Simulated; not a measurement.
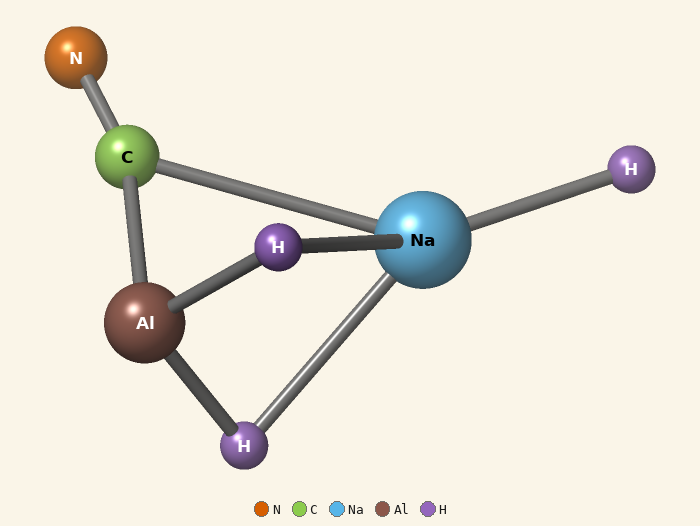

The structure as it stands in the input.

Input file:

```yaml
crystal:
  periodic: [false, false, false]
  atoms:
    - {symbol: N, position_ang: [1.707887, -0.980006, -0.217229]}
    - {symbol: C, position_ang: [0.650357, -0.380614, -0.199990]}
    - {symbol: Na, position_ang: [-0.646554, 0.532704, 1.960980]}
    - {symbol: Al, position_ang: [-0.999868, 0.500014, -0.746047]}
    - {symbol: H, position_ang: [-0.369803, 0.865025, 3.882925]}
    - {symbol: H, position_ang: [-2.047550, -0.304840, 0.240149]}
    - {symbol: H, position_ang: [-0.798874, 1.929040, 0.050768]}
basis:
  gaussian: {orbitals: def2-SVP}
hamiltonian: {xc: pbe, dispersion: d4}
relax: {f_tol: 0.03, max_steps: 250}
```

It was started with:

```sh
dft run in.yaml --threads 2 --pin off --events-out ev --progress --plain --max-ram 4352MiB
```

Result (its end):

```
872 factors; their error is unknown
mean field -13573.66797453 eV, -498.8230975012 hartree, gradient 1.1e-5 eV, S^2 0.000000; 1 other end points of the search recorded, 0 dependent functions left out
the calculation of the forces begins
reference -13573.66803345 eV, -498.8230996666 hartree; 20, 20 occupied and 56, 56 virtual orbitals, 872 factors
Total energy: -13573.80536505 eV, -498.8281465099 hartree
Atom 0 at     1.559326    -0.884826     0.389657 Å, force     0.012302    -0.006348     0.006639 eV/Å
Atom 1 at     0.574525    -0.319199     0.065106 Å, force    -0.007165     0.001623     0.007662 eV/Å
Atom 2 at     0.861957    -0.241478     2.571148 Å, force    -0.000927     0.003956    -0.011451 eV/Å
Atom 3 at    -1.164009     0.756586     0.317537 Å, force    -0.020618     0.011550     0.007420 eV/Å
Atom 4 at    -0.924879     0.821121     1.993715 Å, force     0.009807    -0.010103    -0.001333 eV/Å
Atom 5 at    -2.417823    -0.184595    -0.031533 Å, force     0.000025    -0.005347    -0.004486 eV/Å
Atom 6 at    -0.993502     2.213713    -0.334074 Å, force     0.006577     0.004669    -0.004452 eV/Å
Dipole moment:     0.633922    -0.243604     1.402924 e Å
```

Time and hardware: the run behind this (7 atoms in its input) took 28 s of wall time on 2 threads of Arm Neoverse V2. The host was shared, so the time is rough. The program was a development build.
